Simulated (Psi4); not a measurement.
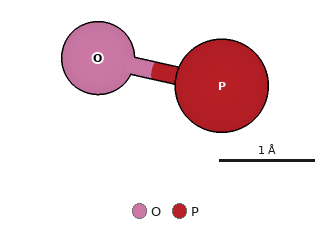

The structure (ball-and-stick view, seen at an oblique angle).

Run report: PO, single-point calculation (part 1 of 2)

System: PO (Phosphorus monoxide), multiplicity 2, SMILES O=[P].
Method: OLCCD/def2-SVPD, UHF, sfX2C (Psi4 1.11).

The geometry comes from this level: GFN2-xTB.

Input (calc.inp):
```
memory 1600 MB

molecule molecule1 {
  0 2
  O      0.000000     0.000000     0.000000
  P      0.000000     0.000000     1.455090
  units angstrom
}

set {
  reference uhf
  cc_type conv
  orbital_optimizer_package ooo
  relativistic x2c
}

energy_value, wavefunction = energy("olccd/def2-SVPD", return_wfn=True)
```

Hardware: 1 thread of Intel Xeon (Granite Rapids), 64 GiB of memory available, shared host.

Launch command:
```bash
psi4 -i calc.inp -o calc.out -n 1
```

What the program printed:
```
Psi4 1.11 release

Relativistic analytic gradients are not implemented yet, re-routing to finite differences.

   => Loading Basis Set <=

    Name: DEF2-SVPD
    Role: ORBITAL
    Keyword: BASIS

         ---------------------------------------------------------
                                   SCF
                              UHF Reference
                        1 Threads,   1525 MiB Core
         ---------------------------------------------------------

  ==> Geometry <==

    Molecular point group: c2v
    Full point group: C_inf_v

    Geometry (in Angstrom), charge = 0, multiplicity = 2:

       Center              X                  Y                   Z               Mass
    ------------   -----------------  -----------------  -----------------  -----------------
         O            0.000000000000     0.000000000000    -0.959567409422    15.994914619570
         P            0.000000000000     0.000000000000     0.495522590578    30.973761998420

  Running in c2v symmetry.

  Rotational constants: A = ************  B =      0.75483  C =      0.75483 [cm^-1]
  Rotational constants: A = ************  B =  22629.23788  C =  22629.23788 [MHz]
  Nuclear repulsion =   43.640781862565198

  Charge       = 0
  Multiplicity = 2
  Electrons    = 23
  Nalpha       = 12
  Nbeta        = 11

  ==> Algorithm <==

  SCF Algorithm Type is PK.
  DIIS enabled.
  MOM disabled.
  Fractional occupation disabled.
  Guess Type is SAD.
  Energy threshold   = 1.00e-08
  Density threshold  = 1.00e-08
  Integral threshold = 1.00e-12

  ==> Primary Basis <==

  Basis Set: DEF2-SVPD
    Blend: DEF2-SVPD
    Number of shells: 19
    Number of basis functions: 47
    Number of Cartesian functions: 51
    Spherical Harmonics?: true
    Max angular momentum: 2

   => Loading Basis Set <=

    Name: (DEF2-SVPD AUX)
    Role: DECON
    Keyword: BASIS_RELATIVISTIC

  ==> Integral Setup <==

  Using in-core PK algorithm.
   Calculation information:
      Number of atoms:                   2
      Number of AO shells:              19
      Number of primitives:             35
      Number of atomic orbitals:        51
      Number of basis functions:        47

      Integral cutoff                 1.00e-12
      Number of threads:                 1

  Performing in-core PK
  Using 1273512 doubles for integral storage.
  We computed 17955 shell quartets total.
  Whereas there are 18145 unique shell quartets.

  ==> DiskJK: Disk-Based J/K Matrices <==

    J tasked:                  Yes
    K tasked:                  Yes
    wK tasked:                  No
    Memory [MiB]:             1144
    Schwarz Cutoff:          1E-12

 OEINTS: Using relativistic (X2C) overlap, kinetic, and potential integrals.
         ------------------------------------------------------------
         Spin-Free X2C Integrals at the One-Electron Level (SFX2C-1e)
         ------------------------------------------------------------

  ==> X2C Options <==

    Computational Basis: DEF2-SVPD
    X2C Basis: (DEF2-SVPD AUX)
    The X2C Hamiltonian will be computed in the X2C Basis

    Comparing only 23 out of 39 elements of H_Dirac

    Comparing only 10 out of 16 elements of H_Dirac

    Comparing only 10 out of 16 elements of H_Dirac

    The 1-norm of |H_X2C - H_Dirac| is: 49.732779142453

    WARNING: The X2C and Dirac Hamiltonians have substatially different eigenvalues!
             This is probably caused by the recontraction of the basis set.

  Minimum eigenvalue in the overlap matrix is 3.9298033733E-03.
  Reciprocal condition number of the overlap matrix is 8.6852758027E-04.
    Using symmetric orthogonalization.

  ==> Pre-Iterations <==

  SCF Guess: Superposition of Atomic Densities via on-the-fly atomic UHF (no occupation information).

   -------------------------
    Irrep   Nso     Nmo
   -------------------------
     A1        23      23
     A2         4       4
     B1        10      10
     B2        10      10
   -------------------------
    Total      47      47
   -------------------------

  ==> Iterations <==

                        Total Energy        Delta E     RMS |[F,P]|

   @UHF iter SAD:  -415.50386369021072   -4.15504e+02   0.00000e+00
   @UHF iter   1:  -416.09071611987935   -4.16091e+02   1.68043e-02 ADIIS+DIIS
   @UHF iter   2:  -416.10269207913984   -1.19760e-02   1.68175e-02 EDIIS+DIIS
   @UHF iter   3:  -416.18650617982195   -8.38141e-02   1.19844e-03 EDIIS+DIIS
   @UHF iter   4:  -416.18762951386100   -1.12333e-03   3.62211e-04 ADIIS+DIIS
   @UHF iter   5:  -416.18777011648461   -1.40603e-04   1.22203e-04 ADIIS+DIIS
   @UHF iter   6:  -416.18779108933899   -2.09729e-05   5.72410e-05 DIIS
   @UHF iter   7:  -416.18779729964314   -6.21030e-06   3.09750e-05 DIIS
   @UHF iter   8:  -416.18779892336488   -1.62372e-06   1.64324e-05 DIIS
   @UHF iter   9:  -416.18779951510811   -5.91743e-07   1.01120e-05 DIIS
   @UHF iter  10:  -416.18779981953105   -3.04423e-07   8.33608e-06 DIIS
   @UHF iter  11:  -416.18780010853533   -2.89004e-07   6.89749e-06 DIIS
   @UHF iter  12:  -416.18780036624548   -2.57710e-07   5.89073e-06 DIIS
   @UHF iter  13:  -416.18780057765292   -2.11407e-07   4.96384e-06 DIIS
   @UHF iter  14:  -416.18780083734413   -2.59691e-07   3.25237e-06 DIIS
   @UHF iter  15:  -416.18780098539207   -1.48048e-07   1.24735e-06 DIIS
   @UHF iter  16:  -416.18780099799835   -1.26063e-08   4.99279e-07 DIIS
   @UHF iter  17:  -416.18780099877642   -7.78073e-10   1.24662e-07 DIIS
   @UHF iter  18:  -416.18780099880786   -3.14344e-11   3.75218e-08 DIIS
   @UHF iter  19:  -416.18780099880996   -2.10321e-12   1.63421e-08 DIIS
   @UHF iter  20:  -416.18780099880996    0.00000e+00   7.24813e-09 Converged
  Energy and wave function converged.

  ==> Post-Iterations <==

   @Spin Contamination Metric:   1.811499607E-02
   @S^2 Expected:                7.500000000E-01
   @S^2 Observed:                7.681149961E-01
   @S   Expected:                5.000000000E-01
   @S   Observed:                5.000000000E-01

    Orbital Energies [Eh]
    ---------------------

    Alpha Occupied:

       1A1   -80.250052     2A1   -20.608699     3A1    -7.615735
       1B2    -5.485166     1B1    -5.476101     4A1    -5.475725
       5A1    -1.366618     6A1    -0.764359     2B2    -0.616092
       7A1    -0.562033     2B1    -0.540589     3B2    -0.334430

    Alpha Virtual:

       3B1     0.013765     8A1     0.120510     9A1     0.133304
       4B2     0.192830     4B1     0.194040    10A1     0.196999
       1A2     0.233362    11A1     0.234209     5B2     0.319528
       5B1     0.337328    12A1     0.373377    13A1     0.436756
      14A1     0.635862     2A2     0.637273    15A1     0.644559
       6B2     0.679362     6B1     0.685164    16A1     0.769453
       7B2     0.814735     7B1     0.833303     3A2     0.890039
      17A1     0.890727     8B2     1.052242     8B1     1.067151
      18A1     1.091179    19A1     1.378603     9B2     1.564125
       9B1     1.580375    20A1     1.582779    21A1     1.900704
       4A2     3.151698    22A1     3.151752    10B2     3.201630
      10B1     3.207842    23A1     3.789734

    Beta Occupied:

       1A1   -80.244789     2A1   -20.596045     3A1    -7.609782
       4A1    -5.474085     1B1    -5.473511     1B2    -5.459037
       5A1    -1.337231     6A1    -0.709633     2B1    -0.531323
       7A1    -0.518190     2B2    -0.514157

    Beta Virtual:

       3B1     0.027239     3B2     0.070785     8A1     0.125222
       9A1     0.142968     4B1     0.195078    10A1     0.198089
       4B2     0.205112     1A2     0.258561    11A1     0.259574
       5B1     0.340690     5B2     0.358946    12A1     0.381026
      13A1     0.446438     2A2     0.637909    14A1     0.638076
      15A1     0.653499     6B1     0.685637     6B2     0.699878
      16A1     0.775828     7B1     0.839145     7B2     0.875016
       3A2     0.936983    17A1     0.937520     8B1     1.069807
       8B2     1.095387    18A1     1.096731    19A1     1.395669
       9B1     1.585344    20A1     1.592068     9B2     1.601993
      21A1     1.905376    22A1     3.178282     4A2     3.178330
      10B1     3.213039    10B2     3.230488    23A1     3.802983

    Final Occupation by Irrep:
             A1    A2    B1    B2
    DOCC [     7,    0,    2,    2 ]
    SOCC [     0,    0,    0,    1 ]
    NA   [     7,    0,    2,    3 ]
    NB   [     7,    0,    2,    2 ]

  @UHF Final Energy:  -416.18780099880939

   => Energetics <=

    Nuclear Repulsion Energy =             43.6407818625651984
    One-Electron Energy =                -662.0937848597104676
    Two-Electron Energy =                 202.2652019983359253
    Total Energy =                       -416.1878009988093936

  UHF NO Occupations:
  HONO-2 :    2 B2 1.9968711
  HONO-1 :    7 A1 1.9942639
  HONO-0 :    3 B2 1.0000000
  LUNO+0 :    8 A1 0.0057361
  LUNO+1 :    4 B2 0.0031289
  LUNO+2 :    9 A1 0.0001328
  LUNO+3 :    3 B1 0.0000432

Computation Completed

Properties will be evaluated at   0.000000,   0.000000,   0.000000 [a0]

Properties computed using the SCF density matrix

 Multipole Moments:

 ------------------------------------------------------------------------------------
     Multipole            Electronic (a.u.)      Nuclear  (a.u.)        Total (a.u.)
 ------------------------------------------------------------------------------------

 L = 1.  Multiply by 2.5417464519 to convert [e a0] to [Debye]
 Dipole X            :          0.0000000            0.0000000            0.0000000
 Dipole Y            :          0.0000000            0.0000000            0.0000000
 Dipole Z            :          1.4429066           -0.4605270            0.9823795
 Magnitude           :                                                    0.9823795

 ------------------------------------------------------------------------------------

	total time  =          0 seconds =       0.00 minutes
   => Loading Basis Set <=

    Name: (DEF2-SVPD AUX)
    Role: DECON
    Keyword: BASIS_RELATIVISTIC

 MINTS: Wrapper to libmints.

   Calculation information:
      Number of threads:                 1
      Number of atoms:                   2
      Number of AO shells:              19
      Number of SO shells:              19
      Number of primitives:             35
      Number of atomic orbitals:        51
      Number of basis functions:        47

      Number of irreps:                  4
      Integral cutoff                 1.00e-12
      Number of functions per irrep: [  23    4   10   10 ]

 OEINTS: Overlap, kinetic, potential, dipole, and quadrupole integrals
         stored in file 35.

      Computing two-electron integrals...done
      Computed 141394 non-zero two-electron integrals.
        Stored in file 33.
```

Run time: the Psi4 run behind this (2 atoms in its input) took 4.8 s on one thread of Intel Xeon 6975P-C (Granite Rapids). The machine was shared with other jobs.
